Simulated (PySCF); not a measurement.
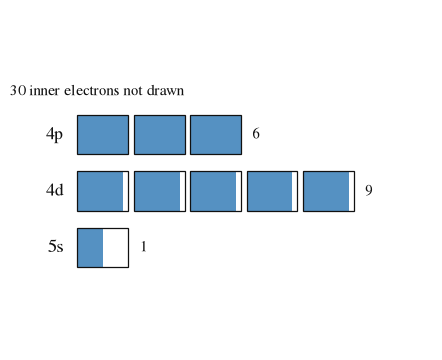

Fig. 1: The outer shells of the nominal configuration: a box for each of the 2l + 1 orbitals, shaded by the share of the shell that is filled, with the electron count at the right.

**Pd: atomic calculation**

- system: Pd, configuration 1s2 2s2 2p6 3s2 3p6 3d10 4s2 4p6 4d9 5s1, multiplicity 1.
- method: unrestricted HSE06, ANO-RCC-VTZP, spin-free X2C-1e, Gaussian nucleus (PySCF)

**Input file**
```python
from pyscf import gto, scf, dft, mp, cc
import basis_set_exchange as bse
mol = gto.M(atom="Pd 0 0 0", charge=0, spin=0, symmetry="D2h",
            basis=gto.basis.parse(bse.get_basis("ANO-RCC-VTZP", elements=["Pd"], fmt="nwchem")),
            nucmod="G")
mf = dft.UKS(mol, xc="HSE06").sfx2c1e()
mf.irrep_nelec = {'Ag': (8, 8), 'B1g': (2, 2), 'B2g': (2, 2), 'B3g': (2, 2), 'B1u': (3, 3), 'B2u': (3, 3), 'B3u': (3, 3)}
mf.kernel()
```

The script is an equivalent of what the driver set up; the driver started from orbitals of its own, so the log can be shorter than this script's would be, and it computed the properties (radii, ⟨L²⟩, response) afterwards. It held the occupations shell by shell, which the script's counts by irreducible representation don't always enforce.

**Output (extracts)**
```
damping factor = 0
level_shift factor = 0
DIIS = <class 'pyscf.scf.diis.CDIIS'>
diis_start_cycle = 1
diis_space = 10
diis_damp = 0
SCF conv_tol = 1e-09
SCF conv_tol_grad = None
number electrons alpha = 23  beta = 23
XC functionals = HSE06
    J. Heyd, G. E. Scuseria, and M. Ernzerhof.,  J. Chem. Phys. 118, 8207 (2003)
    J. Heyd, G. E. Scuseria, and M. Ernzerhof.,  J. Chem. Phys. 124, 219906 (2006)
    A. V. Krukau, O. A. Vydrov, A. F. Izmaylov, and G. E. Scuseria.,  J. Chem. Phys. 125, 224106 (2006)
cycle= 1 E= -5044.71571687055  delta_E= -0.0133  |g|= 0.0666  |ddm|= 0.181
cycle= 2 E= -5044.71482712705  delta_E= 0.00089  |g|= 0.0916  |ddm|= 0.0737
cycle= 3 E= -5044.71666350475  delta_E= -0.00184  |g|= 0.00737  |ddm|= 0.0439
cycle= 4 E= -5044.71667829938  delta_E= -1.48e-05  |g|= 0.00088  |ddm|= 0.00566
cycle= 5 E= -5044.71667936834  delta_E= -1.07e-06  |g|= 0.000194  |ddm|= 0.00293
cycle= 6 E= -5044.71667948673  delta_E= -1.18e-07  |g|= 3.1e-05  |ddm|= 0.00125
cycle= 7 E= -5044.7166794888  delta_E= -2.08e-09  |g|= 3.63e-06  |ddm|= 0.000179
cycle= 8 E= -5044.71667948881  delta_E= -4.55e-12  |g|= 1.53e-06  |ddm|= 5.05e-06
converged SCF energy = -5044.71667948881  <S^2> = 1.0040737  2S+1 = 2.2397087
```

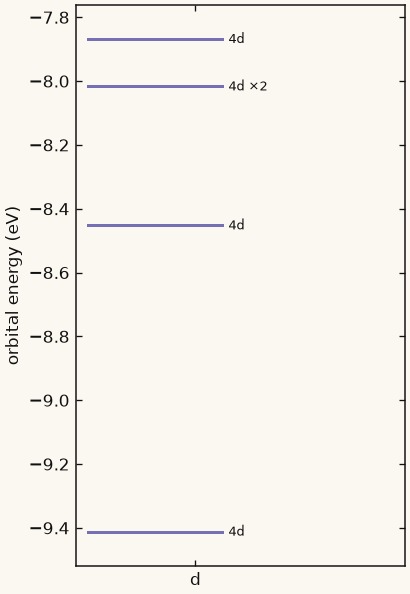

Fig. 2: Orbital energies of the mean field, from the top down to −9.41 eV, by angular momentum; ×n counts the orbitals under one label. The highest filled orbital is 5s at −4.89 eV, the lowest empty one d at −4.54 eV.

**Summary**

- outcome: converged
- total energy: −5044.7167 hartree
- ⟨S²⟩: 1.004
- ⟨L²⟩: 6.04
- SCF iterations: 8
- hardware: 1 CPU thread, shared host
- CPU time: 21 s (integrals apart)

**Remarks**

This is not the ground configuration of the species. ⟨S²⟩ is 1.00 where a pure state of this multiplicity has 0.00, so the determinant is spin-contaminated.
